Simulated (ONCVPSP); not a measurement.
# Pseudopotential generation for Cf

System: californium (Cf, Z = 98), core [Xe] 4f14 5d10, reference valence 5f9 6s2 6p6 6d1 7s2, valence charge 20.
Method: ONCV potential, PW91, scalar-relativistic, made with ONCVPSP 4.0.1.

### The input
```
# ATOM AND REFERENCE CONFIGURATION
# atsym  z   nc   nv     iexc    psfile
  Cf 98.00   13    5  -109134      upf
#
#   n    l    f
    1    0    2.00
    2    0    2.00
    2    1    6.00
    3    0    2.00
    3    1    6.00
    3    2   10.00
    4    0    2.00
    4    1    6.00
    4    2   10.00
    4    3   14.00
    5    0    2.00
    5    1    6.00
    5    2   10.00
    5    3    9.00
    6    0    2.00
    6    1    6.00
    6    2    1.00
    7    0    2.00
#
# PSEUDOPOTENTIAL AND OPTIMIZATION
# lmax
    3
#
#   l,   rc,      ep,       ncon, nbas, qcut
    0    2.68    0.00    4    7    4.90
    1    2.68    0.00    4    8    7.20
    2    3.08    0.00    4    7    4.10
    3    1.96    0.00    3    8   12.90
#
# LOCAL POTENTIAL
# lloc, lpopt,  rc(5),   dvloc0
    4    5    1.50    0.00
#
# VANDERBILT-KLEINMAN-BYLANDER PROJECTORs
# l, nproj, debl
    0    2    2.70
    1    2    2.80
    2    2    2.50
    3    1    2.30
#
# MODEL CORE CHARGE
# icmod, fcfact, rcfact
    3    4.75    1.75
#
# LOG DERIVATIVE ANALYSIS
# epsh1, epsh2, depsh
   -4.00    5.00    0.02
#
# OUTPUT GRID
# rlmax, drl
    6.00    0.01
#
# TEST CONFIGURATIONS
# ncnf
    4
# nvcnf
#   n    l    f
    5
    5    3   10.00
    6    0    2.00
    6    1    6.00
    6    2    0.00
    7    0    2.00
#
    5
    5    3   10.00
    6    0    2.00
    6    1    6.00
    6    2    0.00
    7    0    1.00
#
    5
    5    3   10.00
    6    0    2.00
    6    1    6.00
    6    2    0.00
    7    0    0.00
#
    5
    5    3   10.00
    6    0    2.00
    6    1    6.00
    6    2    0.00
    7    0    1.50
#
```

Launched with:
```bash
oncvpsp.x < Cf.dat > Cf.out
```

### Log (extracts)
```
ONCVPSP  (Optimized Norm-Conservinng Vanderbilt PSeudopotential)
scalar-relativistic version 4.0.1

#   n    l    f        energy (Ha)
    1    0    2.00    -4.9924166E+03
    2    0    2.00    -9.5689488E+02
    2    1    6.00    -7.7444100E+02
    3    0    2.00    -2.4652939E+02
    3    1    6.00    -1.9668632E+02
    3    2   10.00    -1.5795341E+02
    4    0    2.00    -6.5204896E+01
    4    1    6.00    -4.8988112E+01
    4    2   10.00    -3.4242580E+01
    4    3   14.00    -1.9141459E+01
    5    0    2.00    -1.4999369E+01
    5    1    6.00    -9.8380422E+00
    5    2   10.00    -4.8404932E+00
    5    3    9.00    -3.0695491E-01
    6    0    2.00    -2.2117402E+00
    6    1    6.00    -9.9775973E-01
    6    2    1.00    -6.8257418E-02
    7    0    2.00    -1.7418030E-01

Reference configufation results
  iterations    32
  all-electron total energy (Ha)   -3.29480459D+04

Begin loop to  construct optimized pseudo wave functions
and semi-local pseudopoentials for all angular momenta

Calculating optimized projector #   1

 for l=   0

    Fraction of norm inside rc  0.995348
    Optimizing pswf for qcut=   4.90 a_B^-1,  ecut=  12.02 Ha
    Residual kinetic energy error=  1.34D-07 Ha

    Energy error per electron        Cutoff
         Ha          eV             Ha
         0.01000     0.27211        3.32
         0.00100     0.02721        4.40
         0.00010     0.00272        6.05
         0.00001     0.00027        9.14

Calculating optimized projector #   2

 for l=   0

    Fraction of norm inside rc  0.208532
    Optimizing pswf for qcut=   4.90 a_B^-1,  ecut=  12.02 Ha
    Residual kinetic energy error=  3.77D-06 Ha

    Energy error per electron        Cutoff
         Ha          eV             Ha
         0.01000     0.27211        2.67
         0.00100     0.02721        6.37
         0.00010     0.00272        9.31
         0.00001     0.00027       11.37

   Wellstate for l =  1  n =  9
     eigenvalue =   1.8022
     asymptotic potential =   2.3022
     half-point radius =  5.4155

Calculating optimized projector #   1

 for l=   1

    Fraction of norm inside rc  0.953759
    Optimizing pswf for qcut=   7.20 a_B^-1,  ecut=  25.92 Ha
    Residual kinetic energy error=  3.19D-09 Ha

    Energy error per electron        Cutoff
         Ha          eV             Ha
         0.01000     0.27211        5.43
         0.00100     0.02721       12.74
         0.00010     0.00272       16.21
         0.00001     0.00027       18.94

Calculating optimized projector #   2

 for l=   1

    Fraction of norm inside rc  0.161221
    Optimizing pswf for qcut=   7.20 a_B^-1,  ecut=  25.92 Ha
    Residual kinetic energy error=  2.00D-09 Ha

    Energy error per electron        Cutoff
         Ha          eV             Ha
         0.01000     0.27211        5.59
         0.00100     0.02721       13.25
         0.00010     0.00272       16.75
         0.00001     0.00027       19.44

   Wellstate for l =  2  n =  9
     eigenvalue =   2.4317
     asymptotic potential =   2.9317
     half-point radius =  5.3431

Calculating optimized projector #   1

 for l=   2

    Fraction of norm inside rc  0.564396
    Optimizing pswf for qcut=   4.10 a_B^-1,  ecut=   8.40 Ha
    Residual kinetic energy error=  8.13D-06 Ha

    Energy error per electron        Cutoff
         Ha          eV             Ha
         0.01000     0.27211        4.25
         0.00100     0.02721        5.88
         0.00010     0.00272        7.09
         0.00001     0.00027        8.84

Calculating optimized projector #   2

 for l=   2

    Fraction of norm inside rc  0.215301
    Optimizing pswf for qcut=   4.10 a_B^-1,  ecut=   8.40 Ha
    Residual kinetic energy error=  5.78D-04 Ha

    Energy error per electron        Cutoff
         Ha          eV             Ha
         0.01000     0.27211        5.90
         0.00100     0.02721        7.93
         0.00010     0.00272       12.25
         0.00001     0.00027       20.74

Calculating optimized projector #   1

 for l=   3

    Fraction of norm inside rc  0.923625
    Optimizing pswf for qcut=  12.90 a_B^-1,  ecut=  83.15 Ha
    Residual kinetic energy error=  1.68D-09 Ha

    Energy error per electron        Cutoff
         Ha          eV             Ha
         0.01000     0.27211       37.06
         0.00100     0.02721       44.13
         0.00010     0.00272       50.28
         0.00001     0.00027       55.26

Construct Vanderbilt / Kleinmman-Bylander projectors

B matrix Hermiticity error, ll=   0
   1   2    2.4241E-04

  Orthonormal projector coefficients  7.7506E+00  1.2755E+00

B matrix Hermiticity error, ll=   1
   1   2    2.7800E-04

  Orthonormal projector coefficients  7.1903E+00  9.8143E-01

B matrix Hermiticity error, ll=   2
   1   2    1.0812E-04

  Orthonormal projector coefficients  5.0321E+00  6.4828E-01

Model core correction analysis
  based on d2Exc/dn_idn_j

d2excae - all-electron derivatives

   -1.581195D-02   -1.483484D-02   -1.083960D-02   -3.367961D-03
   -1.741489D-03
   -1.483472D-02   -2.162598D-02   -1.710475D-02   -4.098582D-03
   -1.325959D-03
   -1.083944D-02   -1.710470D-02   -1.944690D-02   -8.632281D-03
   -3.328137D-03
   -3.367840D-03   -4.098530D-03   -8.632155D-03   -1.618285D-02
   -1.751450D-02
   -1.741264D-03   -1.325849D-03   -3.327597D-03   -1.751062D-02
   -2.382071D-02

d2excps - pseudofunction derivatives with no core correction

   -2.761038D-02   -2.381717D-02   -1.582180D-02   -3.976957D-03
   -2.214926D-03
   -2.381638D-02   -3.423602D-02   -1.632106D-02   -3.990092D-03
   -2.645495D-03
   -1.582178D-02   -1.632120D-02   -1.972588D-02   -8.871131D-03
   -3.390000D-03
   -3.976846D-03   -3.990040D-03   -8.871010D-03   -1.629328D-02
   -1.755582D-02
   -2.214723D-03   -2.645909D-03   -3.389455D-03   -1.755195D-02
   -2.394100D-02

rms 2nd derivative error    4.540351E-03

rmatch, rhocmatch    0.9472   17.0798

Teter function model core charge with specified parameters

d2excps - pseudofunction derivatives with core correction

   -1.421019D-02   -1.226920D-02   -9.475084D-03   -3.068991D-03
   -1.583818D-03
   -1.226921D-02   -1.282894D-02   -9.710810D-03   -2.980947D-03
   -1.146648D-03
   -9.475038D-03   -9.710754D-03   -1.356394D-02   -7.388252D-03
   -3.166841D-03
   -3.068899D-03   -2.980894D-03   -7.388114D-03   -1.563922D-02
   -1.738758D-02
   -1.583602D-03   -1.146548D-03   -3.166322D-03   -1.738366D-02
   -2.368175D-02

rms 2nd derivative error    3.143736E-03

Pseudoatom total energy -127.439654

Diagnostic tests using Vanderbilt-Kleinman-Bylander pseudopotentials
  1 or more projectors used as specified by nproj input data

   l    rcore       rmatch      e in        delta e   norm test  slope test

   0   2.6822390   2.7636776  -2.2117402   0.0000005   1.0001843   1.0001642
   0   2.6822390   2.7636776  -0.1741803   0.0000000   1.0000260   1.0000211

   1   2.6822390   2.7636776  -0.9977597   0.0000003   1.0000979   1.0000960
   1   2.6822390   2.7636776   1.8022403   0.0000094   1.0001633   1.0001633

   2   3.0963426   3.1903543  -0.0682574   0.0000001   1.0000181   1.0000199
   2   3.0963426   3.1903543   2.4317426   0.0000068   1.0001363   1.0001363

   3   1.9651806   2.0248478  -0.3069549  -0.0000016   0.9999956   1.0000026

 Testing for bound ghosts
   n   l    E NL Schr. Eq   E Basis Diag.   E Cutoff

   1   0       -2.211740       -2.211737     26.78
   2   0       -0.174180       -0.169863     26.78

   2   1       -0.997759       -0.997759     42.38

   3   2       -0.068257       -0.066649     26.88

   4   3       -0.306957       -0.306858     77.00

 Testing for highly-localized positive-energy ghosts
       l    <radius>/rc     E Basis Diag.   E Cutoff

       0        0.740206        0.646994     26.78  WARNING - GHOST(+)

Test configuration 0

   n   l     f        eae           eps        diff
   1   0  2.0000-4992.41659530
   2   0  2.0000 -956.89487689
   2   1  6.0000 -774.44099616
   3   0  2.0000 -246.52939031
   3   1  6.0000 -196.68632093
   3   2 10.0000 -157.95341110
   4   0  2.0000  -65.20489606
   4   1  6.0000  -48.98811203
   4   2 10.0000  -34.24257954
   4   3 14.0000  -19.14145942
   5   0  2.0000  -14.99936877
   5   1  6.0000   -9.83804223
   5   2 10.0000   -4.84049325
   5   3  9.0000   -0.30695491   -0.30695654   -1.63D-06
   6   0  2.0000   -2.21174016   -2.21173967    4.98D-07
   6   1  6.0000   -0.99775973   -0.99775946    2.74D-07
   6   2  1.0000   -0.06825742   -0.06825734    7.30D-08
   7   0  2.0000   -0.17418030   -0.17418028    1.91D-08

    Total energies and differences
      AE_ref= -3.29480459D+04  AE_tst= -3.29480459D+04  dif=  0.00D+00
      PS_ref= -1.27439654D+02  PS_tst= -1.27439654D+02  dif= -5.37D-12
      PSP excitation error=  5.37D-12

Test configuration 1

   n   l     f        eae           eps        diff
   1   0  2.0000-4992.22823483
   2   0  2.0000 -956.69826371
   2   1  6.0000 -774.24480452
   3   0  2.0000 -246.32221316
   3   1  6.0000 -196.47910158
   3   2 10.0000 -157.74665611
   4   0  2.0000  -64.99901256
   4   1  6.0000  -48.78258654
   4   2 10.0000  -34.03706292
   4   3 14.0000  -18.93481561
   5   0  2.0000  -14.79600455
   5   1  6.0000   -9.63831036
   5   2 10.0000   -4.64831829
   5   3 10.0000   -0.15094786   -0.15282613   -1.88D-03
   6   0  2.0000   -2.07112559   -2.05678285    1.43D-02
   6   1  6.0000   -0.88904620   -0.88611713    2.93D-03
   7   0  2.0000   -0.14761627   -0.14742009    1.96D-04

    Total energies and differences
      AE_ref= -3.29480459D+04  AE_tst= -3.29482278D+04  dif= -1.82D-01
      PS_ref= -1.27439654D+02  PS_tst= -1.27620486D+02  dif= -1.81D-01
      PSP excitation error= -1.09D-03

Test configuration 2

   n   l     f        eae           eps        diff
   1   0  2.0000-4992.47241242
   2   0  2.0000 -956.94148736
   2   1  6.0000 -774.48804519
   3   0  2.0000 -246.56459918
   3   1  6.0000 -196.72148257
   3   2 10.0000 -157.98906013
   4   0  2.0000  -65.24152649
   4   1  6.0000  -49.02512063
   4   2 10.0000  -34.27958863
   4   3 14.0000  -19.17725250
   5   0  2.0000  -15.03863233
   5   1  6.0000   -9.88115179
   5   2 10.0000   -4.89155378
   5   3 10.0000   -0.39483537   -0.39688591   -2.05D-03
   6   0  2.0000   -2.31685722   -2.30212220    1.47D-02
   6   1  6.0000   -1.13436833   -1.13089869    3.47D-03
   7   0  1.0000   -0.34473151   -0.34442569    3.06D-04

    Total energies and differences
      AE_ref= -3.29480459D+04  AE_tst= -3.29479840D+04  dif=  6.19D-02
      PS_ref= -1.27439654D+02  PS_tst= -1.27376718D+02  dif=  6.29D-02
      PSP excitation error= -1.02D-03

Test configuration 3

   n   l     f        eae           eps        diff
   1   0  2.0000-4992.75572938
   2   0  2.0000 -957.22333080
   2   1  6.0000 -774.76990640
   3   0  2.0000 -246.84519533
   3   1  6.0000 -197.00206905
   3   2 10.0000 -158.26968108
   4   0  2.0000  -65.52229259
   4   1  6.0000  -49.30590955
   4   2 10.0000  -34.56036130
   4   3 14.0000  -19.45789560
   5   0  2.0000  -15.31948606
   5   1  6.0000  -10.16227533
   5   2 10.0000   -5.17315970
   5   3 10.0000   -0.67652279   -0.67922905   -2.71D-03
   6   0  2.0000   -2.60108556   -2.58649208    1.46D-02
   6   1  6.0000   -1.41609716   -1.41214708    3.95D-03

    Total energies and differences
      AE_ref= -3.29480459D+04  AE_tst= -3.29475291D+04  dif=  5.17D-01
      PS_ref= -1.27439654D+02  PS_tst= -1.26921749D+02  dif=  5.18D-01
      PSP excitation error= -1.13D-03

Test configuration 4

   n   l     f        eae           eps        diff
   1   0  2.0000-4992.34489620
   2   0  2.0000 -956.81451894
   2   1  6.0000 -774.36106782
   3   0  2.0000 -246.43810753
   3   1  6.0000 -196.59499396
   3   2 10.0000 -157.86255842
   4   0  2.0000  -65.11496425
   4   1  6.0000  -48.89854762
   4   2 10.0000  -34.15302074
   4   3 14.0000  -19.05073488
   5   0  2.0000  -14.91201323
   5   1  6.0000   -9.75441557
   5   2 10.0000   -4.76460266
   5   3 10.0000   -0.26758608   -0.26951269   -1.93D-03
   6   0  2.0000   -2.18856845   -2.17400337    1.46D-02
   6   1  6.0000   -1.00645122   -1.00326772    3.18D-03
   7   0  1.5000   -0.24297850   -0.24270524    2.73D-04

    Total energies and differences
      AE_ref= -3.29480459D+04  AE_tst= -3.29481306D+04  dif= -8.46D-02
      PS_ref= -1.27439654D+02  PS_tst= -1.27523253D+02  dif= -8.36D-02
      PSP excitation error= -1.05D-03
```

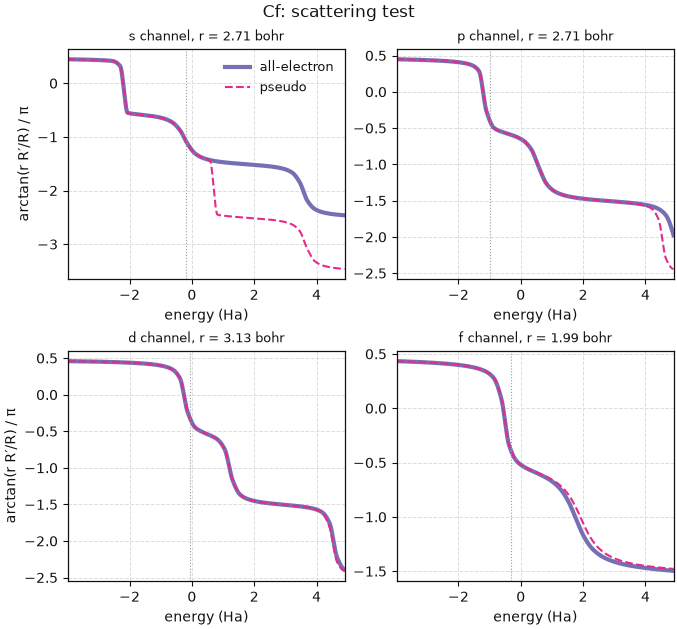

*Unwrapped phase arctan(r R′/R) in units of π against energy, all-electron (solid) and pseudo (dashed); the pseudo phase is matched to the all-electron one at the reference energy. Here R(r) is the radial function. A near-vertical step is a level narrower than the spacing of the points behind the curves. The dotted line marks the reference energy of the channel.*

- First channel to depart above its reference energy: the s channel: its phase error passes 0.05 rad 0.8 Ha above its reference energy, against 1.3 Ha for f.
- Range over which the phases agree within 0.05 rad: s: up to about 0.6 Ha; p: up to about 4.0 Ha; d: up to about 4.3 Ha; f: up to about 1.0 Ha.
- Ghost states: Going away from the reference energies, the phases part by more than π/2 in: s at about 0.7 Ha (above its reference energy, pseudo phase lower, at the flagged ghost); p at about 4.6 Ha (above its reference energy, pseudo phase lower). Such a step is either a state that only one of the two atoms has or an ordinary level shifted in energy. The separate test gives: no bound ghost flagged; GHOST(+) flagged for s at 17.6 eV.

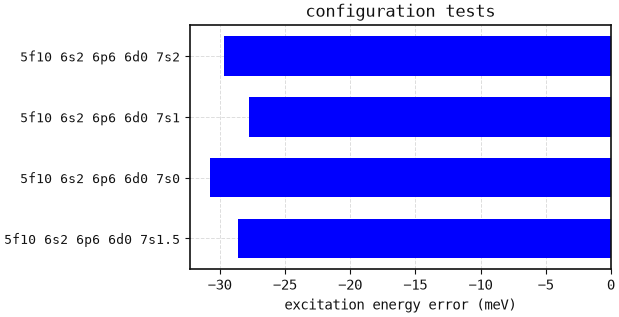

*Errors, all-electron minus pseudo, of the energies of valence configurations relative to the unpolarised reference 5f9 6s2 6p6 6d1 7s2.*

- Worst configuration: 5f10 6s2 6p6 6d0 7s0 (charge +2): the error is -31 meV on an all-electron energy of +14.06 eV relative to the reference, or 0.22 %.
- Configurations within 10 meV and within 50 meV: 0 and 4 of 4.
- Errors in meV: 5f10 6s2 6p6 6d0 7s2: -30; 5f10 6s2 6p6 6d0 7s1: -28; 5f10 6s2 6p6 6d0 7s0: -31; 5f10 6s2 6p6 6d0 7s1.5: -29.

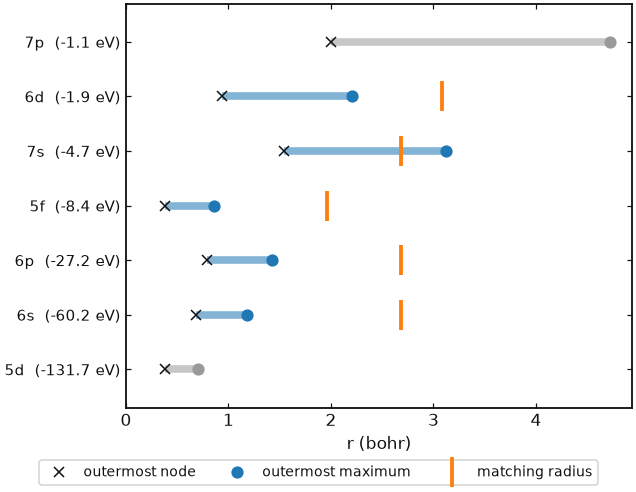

*Outer shells of the all-electron reference atom: each bar runs from the outermost node (or the nucleus) to the outermost maximum of u(r); the tick is the radius chosen for the pseudo-wave. Shells without a tick have no pseudo-wave of their own. Levels, nodes and maxima are from ld1.x, scalar-relativistic.*

- Radii against the shells: 6s: 2.68 bohr, outside the maximum; 6p: 2.68 bohr, outside the maximum; 5f: 1.96 bohr, outside the maximum; 7s: 2.68 bohr, between node and maximum; 6d: 3.08 bohr, outside the maximum.

### Summary

- outcome: generated, with a spurious state above the valence levels
- cutoffs needed: 44 Ha and 50 Ha (the cutoffs at which the residual kinetic energy of the hardest occupied pseudo-wave falls to 1 and 0.1 mHa per electron)
- ghost test: no bound ghost flagged; GHOST(+) flagged for s at 17.6 eV
- largest excitation error: -31 meV (all-electron minus pseudo) for 5f10 6s2 6p6 6d0 7s0, out of 4 test configurations
- rms error of d²Exc/dni dnj: 4.54 mHa without and 3.14 mHa with the model core
- clearest signs, in the scattering phases, of states that the all-electron atom lacks: s near 0.6 Ha
- range over which the phases arctan(r R′/R) at the test radius agree within 0.05 rad (a looser test near the poles than one of phase shifts): s: up to about 0.6 Ha; p: up to about 4.0 Ha; d: up to about 4.3 Ha; f: up to about 1.0 Ha
- hardware: 1 CPU thread, shared host
- wall time: 10 s

### Notes

The scattering phases show an s state near 0.6 Ha, 0.8 Ha above the channel's reference energy, that the all-electron atom lacks, which is too close to the valence region for the potential to be used.
